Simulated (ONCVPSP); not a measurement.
**Co: pseudopotential generation**

Cobalt (Co, Z = 27), core [Ar], reference valence 3d7.5 4s1.5, valence charge 9. Computed at this level: ONCV potential, PBE, fully relativistic, made with ONCVPSP 4.0.1.

## Results in brief

- outcome: generated, with a ghost state
- cutoffs needed: 41 Ha and 45 Ha (the cutoffs at which the residual kinetic energy of the hardest occupied pseudo-wave falls to 1 and 0.1 mHa per electron)
- ghost test: GHOST(-) flagged for s at -94.8 eV; GHOST(+) flagged for p3/2 at 52.2 eV, p1/2 at 54.2 eV
- largest excitation error: -272 meV (all-electron minus pseudo) for 3d6 4s0, out of 4 test configurations
- rms error of d²Exc/dni dnj: 10.72 mHa without and 4.19 mHa with the model core
- clearest signs, in the scattering phases, of states that the all-electron atom lacks: p3/2 near 1.9 Ha, p1/2 near 2.0 Ha
- range over which the phases arctan(r R′/R) at the test radius agree within 0.05 rad (a looser test near the poles than one of phase shifts): s: up to about 1.2 Ha; p3/2: between about -1.9 and 1.8 Ha; p1/2: between about -2.0 and 1.9 Ha; d5/2: over the whole range computed; d3/2: over the whole range computed; f7/2: not judged, local potential alone; f5/2: not judged, local potential alone
- hardware: 1 CPU thread, shared host
- wall time: 4.8 s

## Notes

The potential has a bound ghost state, so it can't be used as it stands.

## The input
```
# ATOM AND REFERENCE CONFIGURATION
# atsym  z   nc   nv     iexc    psfile
  Co 27.00    5    2        4      upf
#
#   n    l    f
    1    0    2.00
    2    0    2.00
    2    1    6.00
    3    0    2.00
    3    1    6.00
    3    2    7.50
    4    0    1.50
#
# PSEUDOPOTENTIAL AND OPTIMIZATION
# lmax
    2
#
#   l,   rc,      ep,       ncon, nbas, qcut
    0    2.50    0.00    4    8    2.80
    1    2.05    0.08    4    8    4.00
    2    1.60    0.00    4    9   10.30
#
# LOCAL POTENTIAL
# lloc, lpopt,  rc(5),   dvloc0
    4    5    1.05    0.00
#
# VANDERBILT-KLEINMAN-BYLANDER PROJECTORs
# l, nproj, debl
    0    1    2.80
    1    2    1.20
    2    2    3.90
#
# MODEL CORE CHARGE
# icmod, fcfact, rcfact
    1    0.50    0.00
#
# LOG DERIVATIVE ANALYSIS
# epsh1, epsh2, depsh
   -2.00    5.00    0.02
#
# OUTPUT GRID
# rlmax, drl
    6.00    0.01
#
# TEST CONFIGURATIONS
# ncnf
    4
# nvcnf
#   n    l    f
    2
    3    2    7.00
    4    0    2.00
#
    2
    3    2    7.00
    4    0    1.00
#
    2
    3    2    7.00
    4    0    0.00
#
    2
    3    2    6.00
    4    0    0.00
#
```

Launched with:
```bash
oncvpspr.x < Co.dat > Co.out
```

## Log (extracts)
```
ONCVPSP  (Optimized Norm-Conservinng Vanderbilt PSeudopotential)
relativistic version 4.0.1

#   n    l    f        energy (Ha)
    1    0    2.00    -2.7888264D+02
    2    0    2.00    -3.2921041D+01
    2    1    6.00    -2.7999950D+01    -2.8544795D+01
    3    0    2.00    -3.6670015D+00
    3    1    6.00    -2.2966563D+00    -2.3642488D+00
    3    2    7.50    -2.1946375D-01    -2.2618172D-01
    4    0    1.50    -1.7972142D-01

Reference configufation results
  iterations    33
  all-electron total energy (Ha)   -1.39321424D+03

Begin loop to  construct optimized pseudo wave functions
and semi-local pseudopoentials for all angular momenta

Calculating optimized projector #   1

 for l=   0

    Fraction of norm inside rc  0.390263
    Optimizing pswf for qcut=   2.79 a_B^-1,  ecut=   3.90 Ha
    Residual kinetic energy error=  7.38D-04 Ha

    Energy error per electron        Cutoff
         Ha          eV             Ha
         0.01000     0.27211        2.05
         0.00100     0.02721        3.80
         0.00010     0.00272       18.87
         0.00001     0.00027       27.69

   Wellstate for l =  1  n =  4 kap= -2
     eigenvalue =   0.0800
     asymptotic potential =   0.5800
     half-point radius =  4.5838

   Wellstate for l =  1  n =  5 kap= -2
     eigenvalue =   1.2800
     asymptotic potential =   1.7800
     half-point radius =  3.7750

Calculating optimized projector #   1

 for l=   1

    Fraction of norm inside rc  0.166704
    Optimizing pswf for qcut=   3.99 a_B^-1,  ecut=   7.98 Ha
    Residual kinetic energy error=  1.34D-04 Ha

    Energy error per electron        Cutoff
         Ha          eV             Ha
         0.01000     0.27211        1.07
         0.00100     0.02721        3.46
         0.00010     0.00272       14.93
         0.00001     0.00027       46.88

Calculating optimized projector #   2

 for l=   1

    Fraction of norm inside rc  0.245183
    Optimizing pswf for qcut=   3.99 a_B^-1,  ecut=   7.98 Ha
    Residual kinetic energy error=  1.69D-02 Ha

    Energy error per electron        Cutoff
         Ha          eV             Ha
         0.01000     0.27211       11.08
         0.00100     0.02721       57.04
         0.00010     0.00272       66.95
         0.00001     0.00027       87.55

   Wellstate for l =  1  n =  4 kap=  1
     eigenvalue =   0.0800

   Wellstate for l =  1  n =  5 kap=  1
     eigenvalue =   1.2758

Calculating optimized projector #   1

 for l=   1

    Fraction of norm inside rc  0.172023
    Optimizing pswf for qcut=   3.99 a_B^-1,  ecut=   7.98 Ha
    Residual kinetic energy error=  9.11D-05 Ha

    Energy error per electron        Cutoff
         Ha          eV             Ha
         0.01000     0.27211        1.09
         0.00100     0.02721        3.58
         0.00010     0.00272        6.97
         0.00001     0.00027       45.85

Calculating optimized projector #   2

 for l=   1

    Fraction of norm inside rc  0.247905
    Optimizing pswf for qcut=   3.99 a_B^-1,  ecut=   7.98 Ha
    Residual kinetic energy error=  1.35D-02 Ha

    Energy error per electron        Cutoff
         Ha          eV             Ha
         0.01000     0.27211        9.89
         0.00100     0.02721       56.14
         0.00010     0.00272       66.23
         0.00001     0.00027       86.09

   Wellstate for l =  2  n =  6 kap= -3
     eigenvalue =   3.6805
     asymptotic potential =   4.1805
     half-point radius =  3.5846

Calculating optimized projector #   1

 for l=   2

    Fraction of norm inside rc  0.813712
    Optimizing pswf for qcut=  10.29 a_B^-1,  ecut=  52.92 Ha
    Residual kinetic energy error=  2.24D-06 Ha

    Energy error per electron        Cutoff
         Ha          eV             Ha
         0.01000     0.27211       34.05
         0.00100     0.02721       40.50
         0.00010     0.00272       45.41
         0.00001     0.00027       49.52

Calculating optimized projector #   2

 for l=   2

    Fraction of norm inside rc  0.126159
    Optimizing pswf for qcut=  10.29 a_B^-1,  ecut=  52.92 Ha
    Residual kinetic energy error=  1.87D-05 Ha

    Energy error per electron        Cutoff
         Ha          eV             Ha
         0.01000     0.27211       36.74
         0.00100     0.02721       43.65
         0.00010     0.00272       49.01
         0.00001     0.00027       63.93

   Wellstate for l =  2  n =  6 kap=  2
     eigenvalue =   3.6738

Calculating optimized projector #   1

 for l=   2

    Fraction of norm inside rc  0.817664
    Optimizing pswf for qcut=  10.29 a_B^-1,  ecut=  52.92 Ha
    Residual kinetic energy error=  2.14D-06 Ha

    Energy error per electron        Cutoff
         Ha          eV             Ha
         0.01000     0.27211       34.11
         0.00100     0.02721       40.56
         0.00010     0.00272       45.46
         0.00001     0.00027       49.54

Calculating optimized projector #   2

 for l=   2

    Fraction of norm inside rc  0.126517
    Optimizing pswf for qcut=  10.29 a_B^-1,  ecut=  52.92 Ha
    Residual kinetic energy error=  1.90D-05 Ha

    Energy error per electron        Cutoff
         Ha          eV             Ha
         0.01000     0.27211       36.77
         0.00100     0.02721       43.69
         0.00010     0.00272       49.04
         0.00001     0.00027       64.21

Construct Vanderbilt / Kleinmman-Bylander projectors

B matrix Hermiticity error, ll=  1  kap= -2
   1   2    4.9511D-05

  Orthonormal projector coefficients  1.0924E+01  1.9119E+00

B matrix Hermiticity error, ll=  1  kap=  1
   1   2    4.9889D-05

  Orthonormal projector coefficients  9.6464E+00  1.8620E+00

B matrix Hermiticity error, ll=  2  kap= -3
   1   2    2.4528D-04

  Orthonormal projector coefficients -6.1942E+00 -2.2606E+00

B matrix Hermiticity error, ll=  2  kap=  2
   1   2    2.4727D-04

  Orthonormal projector coefficients -6.2209E+00 -2.2734E+00

 Orthonormal scalar projector coefficients, l =  1
  1.0493E+01  1.8983E+00  1.4684E-03  2.5297E-04

 Orthonormal spin-orbit projector coefficients, l =  1
  9.4745E-01 -7.5990E-02  2.8134E-02 -1.4612E-02

 Orthonormal scalar projector coefficients, l =  2
 -6.2049E+00 -2.2657E+00 -2.9012E-07 -2.3092E-09

 Orthonormal spin-orbit projector coefficients, l =  2
  1.0894E-02  4.9854E-03 -1.1677E-04 -6.6003E-07

Model core correction analysis
  based on d2Exc/dn_idn_j

d2excae - all-electron derivatives

   -2.110986D-02   -4.391139D-03
   -4.776490D-03   -8.793980D-03

d2excps - pseudofunction derivatives with no core correction

   -4.222191D-02   -6.231419D-03
   -6.828675D-03   -1.136363D-02

rms 2nd derivative error    1.072287E-02

Polynomial model core charge

d2excps - pseudofunction derivatives with core correction

   -2.919887D-02   -5.373170D-03
   -5.922143D-03   -1.034783D-02

rms 2nd derivative error    4.186987E-03

Pseudoatom total energy  -28.184430

Diagnostic tests using Vanderbilt-Kleinman-Bylander pseudopotentials
  relativistic with J = L +/- 1/2 projectors

   l  kap   rcore       rmatch      e in        delta e    norm test   slope test

   0  -1   2.5039068   2.5799308  -0.1797214  -0.0000005   0.9999998   1.0000094

   1  -2   2.0553453   2.1177501   0.0800000   0.0000022   1.0000588   1.0000588
   1   1   2.0553453   2.1177501   0.0758284   0.0000032   1.0000591   1.0000591
   1  -2   2.0553453   2.1177501   1.2800000   0.0000066   1.0001785   1.0001785
   1   1   2.0553453   2.1177501   1.2724582   0.0000067   1.0001713   1.0001713

   2  -3   1.6083020   1.6571335  -0.2194637  -0.0000036   1.0000764   1.0000957
   2   2   1.6083020   1.6571335  -0.2261817   0.0000008   1.0000851   1.0000742
   2  -3   1.6083020   1.6571335   3.6805363   0.0000601   1.0001131   1.0001131
   2   2   1.6083020   1.6571335   3.6790650   0.0000623   1.0001139   1.0001139

Diagnostic tests using Vanderbilt-Kleinman-Bylander pseudopotentials
  relativistic with scalar and spin-orbit non-local projectors

   l  kap   rcore       rmatch      e in        delta e    norm test   slope test

   0  -1   2.5039068   2.5799308  -0.1797214  -0.0000005   0.9999998   1.0000094

   1  -2   2.0553453   2.1177501   0.0800000  -0.0003323   1.0000857   1.0000857
   1   1   2.0553453   2.1177501   0.0758284  -0.0003343   1.0000870   1.0000870
   1  -2   2.0553453   2.1177501   1.2800000  -0.0002978   1.0000499   1.0000499
   1   1   2.0553453   2.1177501   1.2724582  -0.0003100   1.0000615   1.0000615

   2  -3   1.6083020   1.6571335  -0.2194637  -0.0000036   1.0000764   1.0000958
   2   2   1.6083020   1.6571335  -0.2261817   0.0000007   1.0000851   1.0000742
   2  -3   1.6083020   1.6571335   3.6805363   0.0000601   1.0001131   1.0001131
   2   2   1.6083020   1.6571335   3.6790650   0.0000623   1.0001139   1.0001139

Ghost test for J = L + 1/2

 Testing for bound ghosts
   n   l    E NL Schr. Eq   E Basis Diag.   E Cutoff

       0                       -3.483790     29.79  WARNING - GHOST(-)
   1   0       -0.179722       -0.176703     29.79

   2   1       -0.037237        0.017415     70.96

   3   2       -0.219467       -0.217512    171.45

 Testing for highly-localized positive-energy ghosts
       l    <radius>/rc     E Basis Diag.   E Cutoff

       1        0.384171        1.917274     70.96  WARNING - GHOST(+)

Ghost test for J = L - 1/2

 Testing for bound ghosts
   n   l    E NL Schr. Eq   E Basis Diag.   E Cutoff

       0                       -3.483790     29.79  WARNING - GHOST(-)
   1   0       -0.179722       -0.176703     29.79

   2   1       -0.038652        0.014268     70.96

   3   2       -0.226181       -0.224334    171.45

 Testing for highly-localized positive-energy ghosts
       l    <radius>/rc     E Basis Diag.   E Cutoff

       1        0.392204        1.990360     70.96  WARNING - GHOST(+)

Test configuration 0

   n   l kap    f        eae           eps        diff
   1   0  -1  2.0000 -278.88264261
   2   0  -1  2.0000  -32.92104149
   2   1  -2  4.0000  -27.99994962
   2   1   1  2.0000  -28.54479501
   3   0  -1  2.0000   -3.66700149
   3   1  -2  4.0000   -2.29665633
   3   1   1  2.0000   -2.36424883
   3   2  -3  4.5000   -0.21946375   -0.21946733   -3.58E-06
   3   2   2  3.0000   -0.22618172   -0.22618096    7.61E-07
   4   0  -1  1.5000   -0.17972142   -0.17972191   -4.90E-07

    Total energies and differences
      AE_ref= -1.39321424E+03  AE_tst= -1.39321424E+03  dif=  0.00E+00
      PS_ref= -2.81844304E+01  PS_tst= -2.81844304E+01  dif= -3.62E-13
      PSP excitation error=  3.62E-13

Test configuration 1

   n   l kap    f        eae           eps        diff
   1   0  -1  2.0000 -278.97725911
   2   0  -1  2.0000  -33.02761185
   2   1  -2  4.0000  -28.10542127
   2   1   1  2.0000  -28.65015366
   3   0  -1  2.0000   -3.76238069
   3   1  -2  4.0000   -2.38909899
   3   1   1  2.0000   -2.45720868
   3   2  -3  4.2000   -0.29868166   -0.30023362   -1.55E-03
   3   2   2  2.8000   -0.30574645   -0.30729377   -1.55E-03
   4   0  -1  2.0000   -0.20100368   -0.20065858    3.45E-04

    Total energies and differences
      AE_ref= -1.39321424E+03  AE_tst= -1.39317894E+03  dif=  3.53E-02
      PS_ref= -2.81844304E+01  PS_tst= -2.81486890E+01  dif=  3.57E-02
      PSP excitation error= -4.38E-04

Test configuration 2

   n   l kap    f        eae           eps        diff
   1   0  -1  2.0000 -279.30365018
   2   0  -1  2.0000  -33.34675761
   2   1  -2  4.0000  -28.42514782
   2   1   1  2.0000  -28.96994249
   3   0  -1  2.0000   -4.08651297
   3   1  -2  4.0000   -2.71378181
   3   1   1  2.0000   -2.78176637
   3   2  -3  4.2000   -0.62036705   -0.62168186   -1.31E-03
   3   2   2  2.8000   -0.62751888   -0.62883053   -1.31E-03
   4   0  -1  1.0000   -0.46898886   -0.46914002   -1.51E-04

    Total energies and differences
      AE_ref= -1.39321424E+03  AE_tst= -1.39284707E+03  dif=  3.67E-01
      PS_ref= -2.81844304E+01  PS_tst= -2.78170137E+01  dif=  3.67E-01
      PSP excitation error= -2.41E-04

Test configuration 3

   n   l kap    f        eae           eps        diff
   1   0  -1  2.0000 -279.68583282
   2   0  -1  2.0000  -33.71804277
   2   1  -2  4.0000  -28.79729811
   2   1   1  2.0000  -29.34218719
   3   0  -1  2.0000   -4.46335156
   3   1  -2  4.0000   -3.09087159
   3   1   1  2.0000   -3.15876092
   3   2  -3  4.2000   -0.99162573   -0.99492681   -3.30E-03
   3   2   2  2.8000   -0.99890486   -1.00220857   -3.30E-03
   4   0  -1  0.0000   -0.76923410   -0.76923410    0.00E+00

    Total energies and differences
      AE_ref= -1.39321424E+03  AE_tst= -1.39223021E+03  dif=  9.84E-01
      PS_ref= -2.81844304E+01  PS_tst= -2.71989535E+01  dif=  9.85E-01
      PSP excitation error= -1.44E-03

Test configuration 4

   n   l kap    f        eae           eps        diff
   1   0  -1  2.0000 -280.41757838
   2   0  -1  2.0000  -34.47194863
   2   1  -2  4.0000  -29.54926336
   2   1   1  2.0000  -30.09396856
   3   0  -1  2.0000   -5.17134783
   3   1  -2  4.0000   -3.78957970
   3   1   1  2.0000   -3.85916284
   3   2  -3  3.6000   -1.65646889   -1.67118655   -1.47E-02
   3   2   2  2.4000   -1.66458826   -1.67927567   -1.47E-02
   4   0  -1  0.0000   -1.19054868   -1.19054868    0.00E+00

    Total energies and differences
      AE_ref= -1.39321424E+03  AE_tst= -1.39091204E+03  dif=  2.30E+00
      PS_ref= -2.81844304E+01  PS_tst= -2.58722247E+01  dif=  2.31E+00
      PSP excitation error= -1.00E-02
```

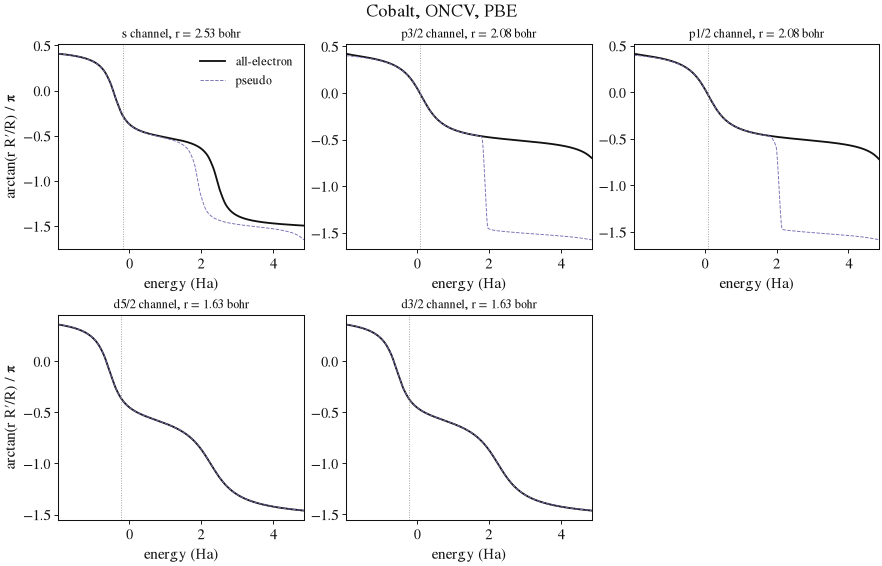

Fig. 1: Unwrapped phase arctan(r R′/R) in units of π against energy, all-electron (solid) and pseudo (dashed); the pseudo phase is matched to the all-electron one at the reference energy. Here R(r) is the radial function. A near-vertical step is a level narrower than the spacing of the points behind the curves. The dotted line marks the reference energy of the channel. Not drawn: f7/2: not judged; f5/2: not judged.

- Range over which the phases agree within 0.05 rad: s: up to about 1.2 Ha; p3/2: between about -1.9 and 1.8 Ha; p1/2: between about -2.0 and 1.9 Ha; d5/2: over the whole range drawn; d3/2: over the whole range drawn.
- Ghost states: Going away from the reference energies, the phases part by more than π/2 in: s at about 2.0 Ha (above its reference energy, pseudo phase lower); p3/2 at about 1.9 Ha (above its reference energy, pseudo phase lower, at the flagged ghost); p1/2 at about 2.1 Ha (above its reference energy, pseudo phase lower, at the flagged ghost). Such a step is either a state that only one of the two atoms has or an ordinary level shifted in energy. The separate test gives: GHOST(-) flagged for s at -94.8 eV; GHOST(+) flagged for p3/2 at 52.2 eV, p1/2 at 54.2 eV. The bound ghosts lie below the range of the plot.

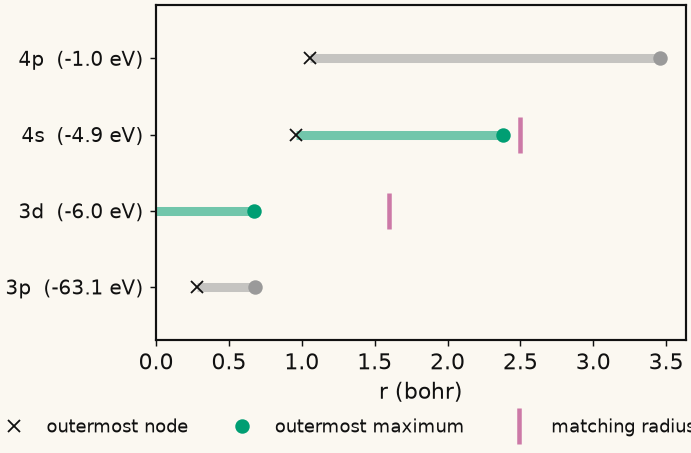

Fig. 2: Outer shells of the all-electron reference atom: each bar runs from the outermost node (or the nucleus) to the outermost maximum of u(r); the tick is the radius chosen for the pseudo-wave. Shells without a tick have no pseudo-wave of their own. Levels, nodes and maxima are from ld1.x, scalar-relativistic.

- Radii against the shells: 3d: 1.60 bohr, outside the maximum; 4s: 2.50 bohr, outside the maximum.

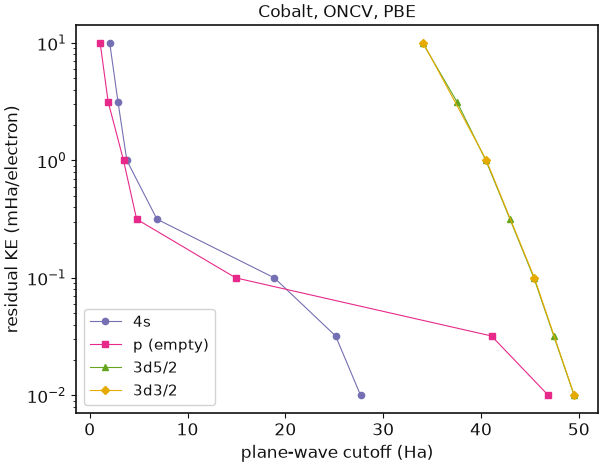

Fig. 3: Residual kinetic energy of the pseudo-waves (the first of each channel, and further valence shells) beyond the plane-wave cutoff, as the generator prints it.

- Cutoffs for the occupied states: 41 Ha for 1 mHa and 45 Ha for 0.1 mHa per electron. The first is set by 3d3/2.
- Cutoffs for 1 mHa per electron: 3d3/2: 41 Ha; 3d5/2: 41 Ha; 4s: 3.8 Ha; p (empty): 3.5 Ha. The potential isn't sound: its ghost test gives GHOST(-) flagged for s at -94.8 eV; GHOST(+) flagged for p3/2 at 52.2 eV, p1/2 at 54.2 eV.
